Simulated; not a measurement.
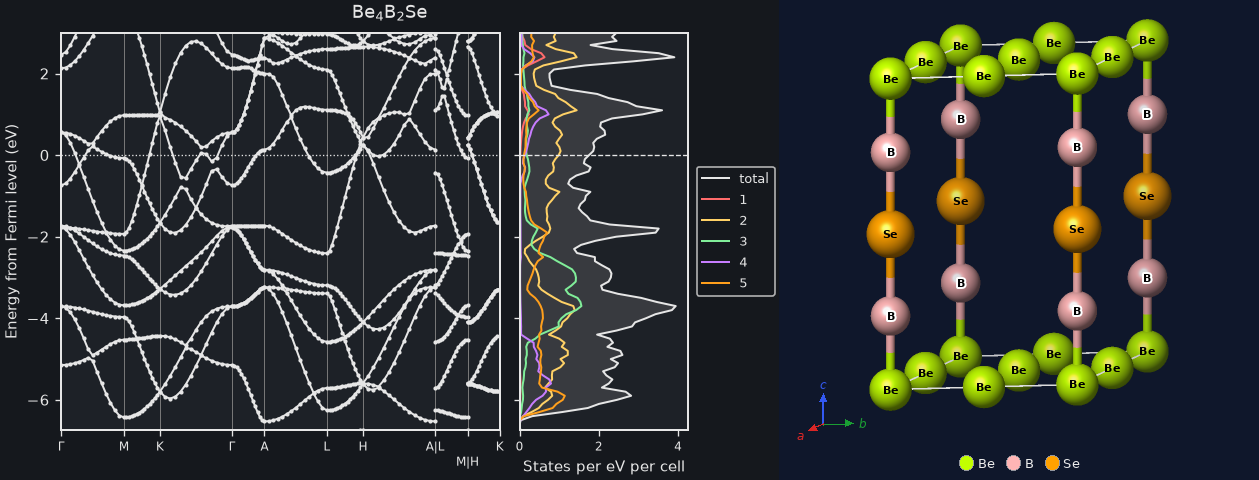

Band structure and density of states, beside the structure. Energies are counted from the Fermi level. The partial curves are projected on Löwdin-orthogonalised atomic shells.

The material is Be₄B₂Se, space group P6/mmm, 7 atoms in the cell; a = 4.17 Å, b = 4.17 Å, c = 7.00 Å, α = 90.00°, β = 90.00°, γ = 120.00°.

Level of theory: DFT PBE, scalar-relativistic, plane waves, PAW, no spin polarisation, 12×12×6 k mesh, 420 eV cutoff, Gaussian smearing of 0.1 eV.

**Assign each number in the legend. The candidates: B 2p, B 2s, Be 2s, Se 4p, Se 4s.**

1 is Se 4s; 2 is B 2p; 3 is Se 4p; 4 is B 2s; 5 is Be 2s.

**Does this material conduct, going by its bands?**

A metal: 3 bands cross the Fermi level along this path.

The structure is an invented one, so it need not be a known or stable phase.

The PBE single point behind this (7 atoms in its input) took 5.8 min (wall time) on one thread of Intel Xeon Platinum 8259CL (Skylake/Cascade Lake), with a peak memory of 0.61 GiB. The host was shared, so the time is rough. The program was a development build.
